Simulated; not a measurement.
Geometry relaxation of Cd2SbAs3 (part 1 of 3)

The run: geometry relaxation of Cd2SbAs3 (P1, 6 atoms in the cell). Method and program: DFT, PBEsol, plane waves, PAW, no spin polarisation.

The structure was built on a prototype by a generator; it need not be a known phase. Figures and captions count atoms from 1; the log counts them from 0 in places.

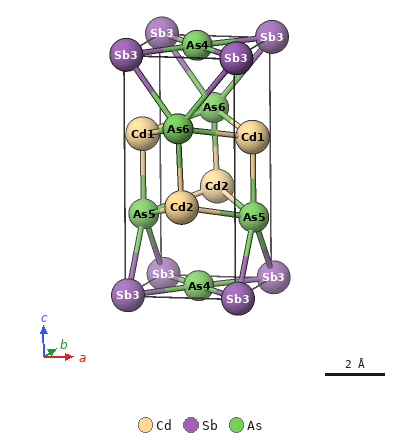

Fig. 1: The starting structure (ball-and-stick view of the cell of the calculation, seen slightly off an axis; atoms are numbered from 1 in the order of the input). An atom can appear more than once, as a periodic image.

The input
```yaml
crystal:
  lattice:
    - [3.9920875062, -0.0287199942, 0.0716751254]
    - [-0.0287199942, 3.9040142905, -0.0414285242]
    - [0.1527192539, -0.0882723716, 8.4403850118]
  atoms:
    - { symbol: Cd, position: [0.0005842045, 0.5042848919, 0.6305682119] }
    - { symbol: Cd, position: [0.5122849997, 0.0089311347, 0.3751336401] }
    - { symbol: Sb, position: [0.0181103427, 0.0123792058, 0.0027026166] }
    - { symbol: As, position: [0.5024868006, 0.5019280298, 0.0058983464] }
    - { symbol: As, position: [0.0127282582, 0.484287636, 0.2994130662] }
    - { symbol: As, position: [0.4956547726, -0.0259123051, 0.7050752154] }
kpoints:
  mp_grid: { grid: [4, 4, 2] }
hamiltonian:
  xc: pbesol
scf:
  occupations: { method: fermi_dirac, width: 0.05 }
relax:
  f_tol: 0.01
  cell: {}
  max_steps: 120
output:
  write_density: true
  write_potential: true
  elf: true
  volumetric_format: npy
```

Hardware: 2 threads of Intel Xeon (Sapphire Rapids), 32 GiB of memory available, shared host.

Run as:
```bash
dft run input.yaml --threads 2 --pin off --max-ram 2211MiB --backend cpu --events-out ev --progress --plain --runs-dir out
```

Output
```
Engine: dft, x86_64-unknown-linux-gnu
Pseudopotentials: kind: paw
Pseudopotential: Cd, paw, valence charge 20, recommended cutoff 420 eV (normal), Cd.paw
Pseudopotential: Sb, paw, valence charge 15, recommended cutoff 420 eV (normal), Sb.paw
Pseudopotential: As, paw, valence charge 15, recommended cutoff 420 eV (normal), As.paw
Functional definition: PBEsol
  exchange = pbesol_x
  correlation = pbesol_c
Crystal: 6 atoms, lattice volume = 131.481 Å³
Basis set: ecut = 420 eV, 2581 PW (Γ), exchange–correlation on 54×54×120 points (8 copies of the dense FFT grid, shifted against one another)
Bands: 60, of which v1, the nominal top of the filled ones, is band 50 counted from 1 (49 counted from 0)
Symmetry: 1 space group operations
Space group: P1 (ITA 1), of the structure as read, at distance tolerance 5.1e-5 Å
k-points: 20 of 32 (time reversal used)
Non-local potential: Cd, projectors of the file, l = 0: 3, l = 1: 2, l = 2: 2, l = 3: 1
Non-local potential: Sb, projectors of the file, l = 0: 2, l = 1: 2, l = 2: 2, l = 3: 2
Non-local potential: As, projectors of the file, l = 0: 2, l = 1: 2, l = 2: 3, l = 3: 1
PAW form: soft (Blöchl's): semilocal exchange-correlation on the pseudo side does not see the compensation charge
PAW frozen core: Cd, regenerated for the run's functional, and the local potential with it (the file was generated under x = pbe(κ = 0.804, μ = 0.2195149727645171), c = pbe(β = 0.06672455060314922))
PAW frozen core: Sb, regenerated for the run's functional, and the local potential with it (the file was generated under x = pbe(κ = 0.804, μ = 0.2195149727645171), c = pbe(β = 0.06672455060314922))
PAW frozen core: As, regenerated for the run's functional, and the local potential with it (the file was generated under x = pbe(κ = 0.804, μ = 0.2195149727645171), c = pbe(β = 0.06672455060314922))
PAW one-centre angular grid: Cd, 590 points (default); XC on 64 Gauss nodes
PAW one-centre angular grid: Sb, 590 points (default); XC on 64 Gauss nodes
PAW one-centre angular grid: As, 590 points (default); XC on 64 Gauss nodes
Initial density: superposition of atomic densities (neutral atoms: chi_scale 0, normalization atom), corrected by the library's trained network
Initial wavefunctions: pseudopotential atomic-orbital guess
Functional: x = pbesol(κ = 0.804, μ = 0.12345679012345678), c = pbesol(β = 0.046)
SCF iter   1: F=—  HF=-37214.089998 eV  |F-HF|=—  |Δ(HF+E_count)|=         —  Δρ=4.47e-3  dr2=4.00e-2  ethr=1.77e-3  ⟨swp⟩=6.1  Hψ=4165  notcnv=0  defer=4
preconditioner: auto → Kerker (q_TF=auto, 2.607 Å⁻¹)  [metal: Δε(μ)=0.021 eV  Ē_g=10.416 eV  σ=0.050 eV  W_gap=0.11  n_scr=38 (ndim 8)  ℏωp=21.5 eV  f_vac=0.000  D(μ)=2.68/eV (n_scr^D=16)]
SCF iter   2: F=—  HF=-37214.082252 eV  |F-HF|=—  |Δ(HF+E_count)|=   7.75e-3  Δρ=2.11e-3  dr2=1.40e-2  ethr=4.00e-5  ⟨swp⟩=2.0  Hψ=1750  notcnv=0  defer=26
SCF iter   3: F=—  HF=-37214.080013 eV  |F-HF|=—  |Δ(HF+E_count)|=   2.24e-3  Δρ=7.39e-4  dr2=3.02e-3  ethr=1.40e-5  ⟨swp⟩=1.7  Hψ=1183  notcnv=0  defer=26
SCF iter   4: F=—  HF=-37214.079537 eV  |F-HF|=—  |Δ(HF+E_count)|=   4.76e-4  Δρ=2.48e-4  dr2=2.92e-4  ethr=3.02e-6  ⟨swp⟩=2.0  Hψ=1312  notcnv=0  defer=26
SCF iter   5: F=—  HF=-37214.079493 eV  |F-HF|=—  |Δ(HF+E_count)|=   4.39e-5  Δρ=1.28e-4  dr2=5.57e-5  ethr=2.92e-7  ⟨swp⟩=2.0  Hψ=1854  notcnv=0  defer=26
SCF iter   6: F=—  HF=-37214.079461 eV  |F-HF|=—  |Δ(HF+E_count)|=   3.25e-5  Δρ=4.32e-5  dr2=3.33e-6  ethr=5.57e-8  ⟨swp⟩=2.9  Hψ=1958  notcnv=0  defer=26
SCF iter   7: F=—  HF=-37214.079461 eV  |F-HF|=—  |Δ(HF+E_count)|=   1.79e-7  Δρ=1.45e-5  dr2=7.80e-7  ethr=3.33e-9  ⟨swp⟩=2.0  Hψ=1989  notcnv=0  defer=26
SCF iter   8: F=—  HF=-37214.079461 eV  |F-HF|=—  |Δ(HF+E_count)|=   1.83e-7  Δρ=7.54e-6  dr2=1.06e-7  ethr=7.80e-10  ⟨swp⟩=2.0  Hψ=1786  notcnv=0  defer=26
SCF iter   9: F=-37214.079461 eV  HF=-37214.079461 eV  |F-HF|=1.25e-8  |Δ(HF+E_count)|=   2.82e-8  Δρ=2.70e-6  dr2=2.15e-8  ethr=1.00e-10  ⟨swp⟩=7.4  Hψ=6811  notcnv=0
SCF 1 converged in 9 iterations: F = -37214.079461 eV  dr2 = 2.15e-8
  greatest PAW one-centre occupation: 1.000 electrons in one spin orbital (limit 2), on the Cd atom at site 0 (counted from 0), in its partial waves of l = 0
relax step   1: F+E_penalty+E_count = -37214.07946060 eV  Δ(F+E_penalty+E_count) = +0.000e0 eV  max|allowed force component| = 2.643e-1 eV/Å  Δτ_max = 0.0000 Å  P = +0.260 GPa  Ω = 131.481 Å³  (9 SCF iters, dr2 threshold 1.00e-7 eV, accepted)
Crystal: 6 atoms, lattice volume = 129.758 Å³
Basis set: ecut = 420 eV, 2539 PW (Γ), exchange–correlation on 54×54×120 points (8 copies of the dense FFT grid, shifted against one another)
Initial density: handed on by an earlier stage of this run
Initial wavefunctions: those handed on with the density
iter 1 solved again at ethr=1.09e-4 eV; its pass at ethr=3.10e-3 eV (dr2=1.09e-1 eV) is discarded
SCF iter   1: F=—  HF=-37214.315513 eV  |F-HF|=—  |Δ(HF+E_count)|=         —  Δρ=9.79e-3  dr2=1.10e-1  ethr=1.09e-4  ⟨swp⟩=1.9  Hψ=5516  notcnv=0
preconditioner: auto → Kerker (q_TF=auto, 2.612 Å⁻¹)  [metal: Δε(μ)=0.092 eV  Ē_g=10.479 eV  σ=0.050 eV  W_gap=0.43  n_scr=38 (ndim 8)  ℏωp=21.6 eV  f_vac=0.000  D(μ)=2.18/eV (n_scr^D=10)]
SCF iter   2: F=—  HF=-37214.292958 eV  |F-HF|=—  |Δ(HF+E_count)|=   2.26e-2  Δρ=5.47e-3  dr2=4.02e-2  ethr=1.09e-4  ⟨swp⟩=2.0  Hψ=1388  notcnv=0
SCF iter   3: F=—  HF=-37214.284417 eV  |F-HF|=—  |Δ(HF+E_count)|=   8.54e-3  Δρ=8.96e-4  dr2=2.32e-3  ethr=4.02e-5  ⟨swp⟩=2.0  Hψ=2241  notcnv=0
SCF iter   4: F=—  HF=-37214.284167 eV  |F-HF|=—  |Δ(HF+E_count)|=   2.50e-4  Δρ=3.40e-4  dr2=6.28e-4  ethr=2.32e-6  ⟨swp⟩=2.0  Hψ=2000  notcnv=0
SCF iter   5: F=—  HF=-37214.284002 eV  |F-HF|=—  |Δ(HF+E_count)|=   1.65e-4  Δρ=1.64e-4  dr2=1.27e-4  ethr=6.28e-7  ⟨swp⟩=2.0  Hψ=1977  notcnv=0
SCF iter   6: F=—  HF=-37214.283983 eV  |F-HF|=—  |Δ(HF+E_count)|=   1.89e-5  Δρ=7.87e-5  dr2=2.55e-5  ethr=1.27e-7  ⟨swp⟩=2.0  Hψ=1981  notcnv=0
SCF iter   7: F=—  HF=-37214.283979 eV  |F-HF|=—  |Δ(HF+E_count)|=   3.94e-6  Δρ=3.50e-5  dr2=2.28e-6  ethr=2.55e-8  ⟨swp⟩=2.0  Hψ=2032  notcnv=0
SCF iter   8: F=-37214.283978 eV  HF=-37214.283979 eV  |F-HF|=4.96e-7  |Δ(HF+E_count)|=   1.14e-7  Δρ=1.10e-5  dr2=4.18e-7  ethr=6.00e-10  ⟨swp⟩=9.0  Hψ=9681  notcnv=0
SCF 2 converged in 8 iterations: F = -37214.283978 eV  dr2 = 4.18e-7
relax step   2: F+E_penalty+E_count = -37214.28397815 eV  Δ(F+E_penalty+E_count) = -2.045e-1 eV  max|allowed force component| = 6.007e-1 eV/Å  Δτ_max = 0.1938 Å  P = +0.883 GPa  Ω = 129.758 Å³  energy of the carried Pulay correction = +3.873e-4 eV  (8 SCF iters, dr2 threshold 6.00e-7 eV, accepted)
[... from here on the SCF iterations and repeated set-up lines of each step are left out, up to the last step ...]
SCF 3 converged in 8 iterations: F = -37214.535216 eV  dr2 = 3.30e-7
relax step   3: F+E_penalty+E_count = -37214.53521583 eV  Δ(F+E_penalty+E_count) = -2.512e-1 eV  max|allowed force component| = 4.939e-1 eV/Å  Δτ_max = 0.1949 Å  P = -0.717 GPa  Ω = 132.866 Å³  energy of the carried Pulay correction = -3.079e-4 eV  (8 SCF iters, dr2 threshold 6.00e-7 eV, accepted)
SCF 4 converged in 8 iterations: F = -37214.749119 eV  dr2 = 1.96e-7
relax step   4: F+E_penalty+E_count = -37214.74911851 eV  Δ(F+E_penalty+E_count) = -2.139e-1 eV  max|allowed force component| = 3.119e-1 eV/Å  Δτ_max = 0.1955 Å  P = -0.350 GPa  Ω = 132.913 Å³  energy of the carried Pulay correction = -3.182e-4 eV  (8 SCF iters, dr2 threshold 6.00e-7 eV, accepted)
SCF 5 converged in 7 iterations: F = -37214.877803 eV  dr2 = 3.55e-7
relax step   5: F+E_penalty+E_count = -37214.87780313 eV  Δ(F+E_penalty+E_count) = -1.287e-1 eV  max|allowed force component| = 3.856e-1 eV/Å  Δτ_max = 0.1948 Å  P = +0.333 GPa  Ω = 133.269 Å³  energy of the carried Pulay correction = -3.968e-4 eV  (7 SCF iters, dr2 threshold 6.00e-7 eV, accepted)
SCF 6 converged in 8 iterations: F = -37214.981080 eV  dr2 = 6.00e-7
relax step   6: F+E_penalty+E_count = -37214.98108023 eV  Δ(F+E_penalty+E_count) = -1.033e-1 eV  max|allowed force component| = 2.579e-1 eV/Å  Δτ_max = 0.1942 Å  P = +0.037 GPa  Ω = 134.723 Å³  energy of the carried Pulay correction = -7.155e-4 eV  (8 SCF iters, dr2 threshold 6.00e-7 eV, accepted)
SCF 7 converged in 8 iterations: F = -37215.005544 eV  dr2 = 1.20e-7
relax step   7: F+E_penalty+E_count = -37215.00554376 eV  Δ(F+E_penalty+E_count) = -2.446e-2 eV  max|allowed force component| = 3.527e-1 eV/Å  Δτ_max = 0.2000 Å  P = +0.580 GPa  Ω = 135.086 Å³  energy of the carried Pulay correction = -7.943e-4 eV  (8 SCF iters, dr2 threshold 6.00e-7 eV, accepted)
SCF 8 converged in 8 iterations: F = -37215.025495 eV  dr2 = 1.97e-7
relax step   8: F+E_penalty+E_count = -37215.02549484 eV  Δ(F+E_penalty+E_count) = -1.995e-2 eV  max|allowed force component| = 6.371e-2 eV/Å  Δτ_max = 0.1698 Å  P = -0.009 GPa  Ω = 135.450 Å³  energy of the carried Pulay correction = -8.734e-4 eV  (8 SCF iters, dr2 threshold 6.00e-7 eV, accepted)
SCF 9 converged in 7 iterations: F = -37215.032646 eV  dr2 = 1.88e-7
relax step   9: F+E_penalty+E_count = -37215.03264618 eV  Δ(F+E_penalty+E_count) = -7.151e-3 eV  max|allowed force component| = 5.548e-2 eV/Å  Δτ_max = 0.0483 Å  P = -0.169 GPa  Ω = 135.508 Å³  energy of the carried Pulay correction = -8.860e-4 eV  (7 SCF iters, dr2 threshold 2.78e-7 eV, accepted)
SCF 10 converged in 8 iterations: F = -37215.072488 eV  dr2 = 3.16e-7
relax step  10: F+E_penalty+E_count = -37215.07248784 eV  Δ(F+E_penalty+E_count) = -3.984e-2 eV  max|allowed force component| = 1.055e-1 eV/Å  Δτ_max = 0.1967 Å  P = -0.431 GPa  Ω = 134.986 Å³  energy of the carried Pulay correction = -7.727e-4 eV  (8 SCF iters, dr2 threshold 6.00e-7 eV, accepted)
SCF 11 converged in 8 iterations: F = -37215.095677 eV  dr2 = 3.66e-7
relax step  11: F+E_penalty+E_count = -37215.09567746 eV  Δ(F+E_penalty+E_count) = -2.319e-2 eV  max|allowed force component| = 1.665e-1 eV/Å  Δτ_max = 0.1937 Å  P = -0.164 GPa  Ω = 133.822 Å³  energy of the carried Pulay correction = -5.184e-4 eV  (8 SCF iters, dr2 threshold 6.00e-7 eV, accepted)
SCF 12 converged in 8 iterations: F = -37215.112943 eV  dr2 = 2.06e-7
relax step  12: F+E_penalty+E_count = -37215.11294283 eV  Δ(F+E_penalty+E_count) = -1.727e-2 eV  max|allowed force component| = 1.656e-1 eV/Å  Δτ_max = 0.1950 Å  P = +0.819 GPa  Ω = 132.278 Å³  energy of the carried Pulay correction = -1.776e-4 eV  (8 SCF iters, dr2 threshold 6.00e-7 eV, accepted)
SCF 13 converged in 7 iterations: F = -37215.131774 eV  dr2 = 5.85e-7
relax step  13: F+E_penalty+E_count = -37215.13177447 eV  Δ(F+E_penalty+E_count) = -1.883e-2 eV  max|allowed force component| = 1.552e-1 eV/Å  Δτ_max = 0.0922 Å  P = +0.574 GPa  Ω = 133.099 Å³  energy of the carried Pulay correction = -3.592e-4 eV  (7 SCF iters, dr2 threshold 6.00e-7 eV, accepted)
SCF 14 converged in 9 iterations: F = -37215.093712 eV  dr2 = 1.83e-7
relax step  14: F+E_penalty+E_count = -37215.09371248 eV  Δ(F+E_penalty+E_count) = +3.806e-2 eV  max|allowed force component| = 1.950e-1 eV/Å  Δτ_max = 0.1949 Å  P = +0.121 GPa  Ω = 135.469 Å³  energy of the carried Pulay correction = -8.776e-4 eV  (9 SCF iters, dr2 threshold 6.00e-7 eV, rejected (line search))
SCF 15 converged in 14 iterations: F = -37215.156165 eV  dr2 = 1.41e-11
relax step  15: F+E_penalty+E_count = -37215.15616548 eV  Δ(F+E_penalty+E_count) = -2.439e-2 eV  max|allowed force component| = 1.224e-1 eV/Å  Δτ_max = 0.0974 Å  P = -0.366 GPa  Ω = 134.767 Å³  energy of the carried Pulay correction = -7.250e-4 eV  (14 SCF iters, accepted)
SCF 16 converged in 8 iterations: F = -37215.154914 eV  dr2 = 6.77e-8
relax step  16: F+E_penalty+E_count = -37215.15491402 eV  Δ(F+E_penalty+E_count) = +1.251e-3 eV  max|allowed force component| = 1.124e-1 eV/Å  Δτ_max = 0.0902 Å  P = +0.038 GPa  Ω = 134.670 Å³  energy of the carried Pulay correction = -7.039e-4 eV  (8 SCF iters, dr2 threshold 6.00e-7 eV, rejected (line search))
SCF 17 converged in 12 iterations: F = -37215.167300 eV  dr2 = 2.69e-11
relax step  17: F+E_penalty+E_count = -37215.16730028 eV  Δ(F+E_penalty+E_count) = -1.113e-2 eV  max|allowed force component| = 7.966e-2 eV/Å  Δτ_max = 0.0328 Å  P = +0.032 GPa  Ω = 134.216 Å³  energy of the carried Pulay correction = -6.048e-4 eV  (12 SCF iters, accepted)
SCF 18 converged in 7 iterations: F = -37215.165744 eV  dr2 = 2.75e-7
relax step  18: F+E_penalty+E_count = -37215.16574421 eV  Δ(F+E_penalty+E_count) = +1.556e-3 eV  max|allowed force component| = 1.328e-1 eV/Å  Δτ_max = 0.0485 Å  P = +0.334 GPa  Ω = 134.037 Å³  energy of the carried Pulay correction = -5.655e-4 eV  (7 SCF iters, dr2 threshold 3.97e-7 eV, rejected (line search))
SCF 19 converged in 10 iterations: F = -37215.171148 eV  dr2 = 1.70e-11
relax step  19: F+E_penalty+E_count = -37215.17114811 eV  Δ(F+E_penalty+E_count) = -3.848e-3 eV  max|allowed force component| = 3.008e-2 eV/Å  Δτ_max = 0.0230 Å  P = +0.018 GPa  Ω = 134.275 Å³  energy of the carried Pulay correction = -6.175e-4 eV  (10 SCF iters, accepted)
SCF 20 converged in 6 iterations: F = -37215.171658 eV  dr2 = 6.24e-9
relax step  20: F+E_penalty+E_count = -37215.17165798 eV  Δ(F+E_penalty+E_count) = -5.099e-4 eV  max|allowed force component| = 2.606e-2 eV/Å  Δτ_max = 0.0250 Å  P = +0.025 GPa  Ω = 134.337 Å³  energy of the carried Pulay correction = -6.311e-4 eV  (6 SCF iters, dr2 threshold 5.65e-8 eV, accepted)
SCF 21 converged in 5 iterations: F = -37215.171860 eV  dr2 = 1.62e-8
relax step  21: F+E_penalty+E_count = -37215.17186050 eV  Δ(F+E_penalty+E_count) = -2.025e-4 eV  max|allowed force component| = 9.081e-3 eV/Å  Δτ_max = 0.0092 Å  P = -0.003 GPa  Ω = 134.406 Å³  energy of the carried Pulay correction = -6.463e-4 eV  (5 SCF iters, dr2 threshold 4.24e-8 eV, accepted)
Basis set: ecut = 420 eV, 2629 PW (Γ), exchange–correlation on 54×60×120 points (8 copies of the dense FFT grid, shifted against one another)
Initial wavefunctions: pseudopotential atomic-orbital guess (no wavefunctions were taken with the density)
iter 1 solved again at ethr=4.47e-8 eV; its pass at ethr=3.10e-3 eV (dr2=4.47e-5 eV) is discarded
SCF iter   1: F=—  HF=-37215.172658 eV  |F-HF|=—  |Δ(HF+E_count)|=         —  Δρ=9.09e-5  dr2=1.35e-6  ethr=4.47e-8  ⟨swp⟩=4.0  Hψ=7235  notcnv=0
preconditioner: auto → Resta (q_TF=auto, 2.597 Å⁻¹)  ε∞=5.0  [insulator: Δε(μ)=0.278 eV  Ē_g=10.627 eV  σ=0.050 eV  W_gap=0.62  n_scr=38 (ndim 8)  ℏωp=21.2 eV  f_vac=0.000  D(μ)=0.97/eV (n_scr^D=2)  ε∞_Penn≈5.0]
SCF iter   2: F=—  HF=-37215.172676 eV  |F-HF|=—  |Δ(HF+E_count)|=   1.82e-5  Δρ=4.71e-5  dr2=3.66e-7  ethr=1.35e-9  ⟨swp⟩=3.0  Hψ=2384  notcnv=0
SCF iter   3: F=—  HF=-37215.172678 eV  |F-HF|=—  |Δ(HF+E_count)|=   1.80e-6  Δρ=4.16e-6  dr2=1.24e-8  ethr=3.66e-10  ⟨swp⟩=2.0  Hψ=2160  notcnv=0
SCF iter   4: F=—  HF=-37215.172678 eV  |F-HF|=—  |Δ(HF+E_count)|=   3.37e-9  Δρ=9.65e-7  dr2=6.02e-10  ethr=1.24e-11  ⟨swp⟩=2.0  Hψ=1940  notcnv=0
SCF iter   5: F=—  HF=-37215.172678 eV  |F-HF|=—  |Δ(HF+E_count)|=  3.78e-10  Δρ=2.91e-7  dr2=8.54e-11  ethr=1.00e-12  ⟨swp⟩=6.5  Hψ=5826  notcnv=0
SCF iter   6: F=-37215.172678 eV  HF=-37215.172678 eV  |F-HF|=7.28e-12  |Δ(HF+E_count)|=  7.28e-12  Δρ=6.28e-8  dr2=7.45e-12  ethr=1.00e-12  ⟨swp⟩=6.0  Hψ=5199  notcnv=0
SCF 22 converged in 6 iterations: F = -37215.172678 eV  dr2 = 7.45e-12
relax step  22: F+E_penalty+E_count = -37215.17267769 eV  Δ(F+E_penalty+E_count) = -8.172e-4 eV  max|allowed force component| = 9.111e-3 eV/Å  Δτ_max = 0.0000 Å  P = -0.001 GPa  Ω = 134.406 Å³  stress off target by 3.76e-2 GPa  SCF on the basis re-selected at this cell (its energy is not comparable with the rows above)  (6 SCF iters)
```

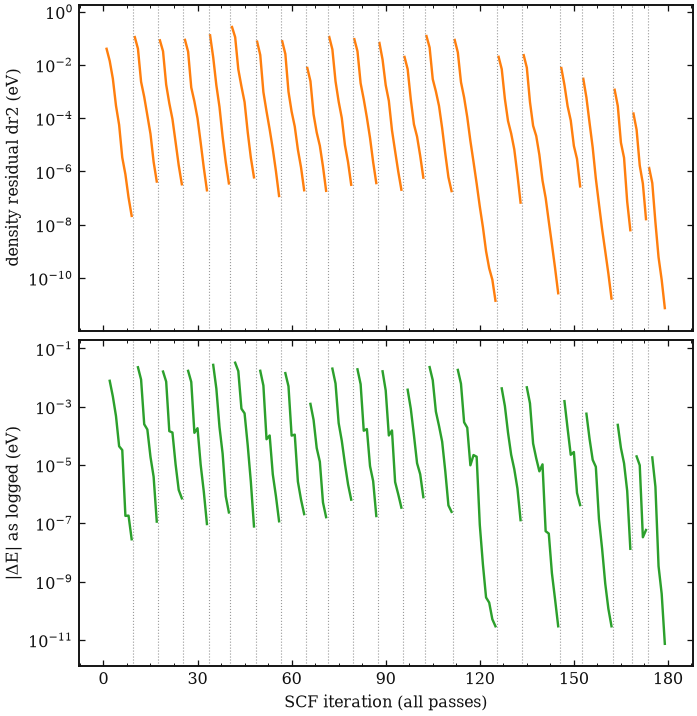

Fig. 2: Convergence of the self-consistent field: density residual dr2 and size of the energy change against the SCF iteration. The dotted lines part the SCF passes of the relaxation: geometry steps, rejected trials and re-solves on a re-selected basis. The 22 passes take 5 to 14 iterations each, 179 in all.

Timing: the PBEsol relaxation behind this (6 atoms in its input) took 1.8 min (wall time) on 2 threads of Intel Xeon Platinum 8488C (Sapphire Rapids). The machine was shared, so the time is rough. The program was a development build.
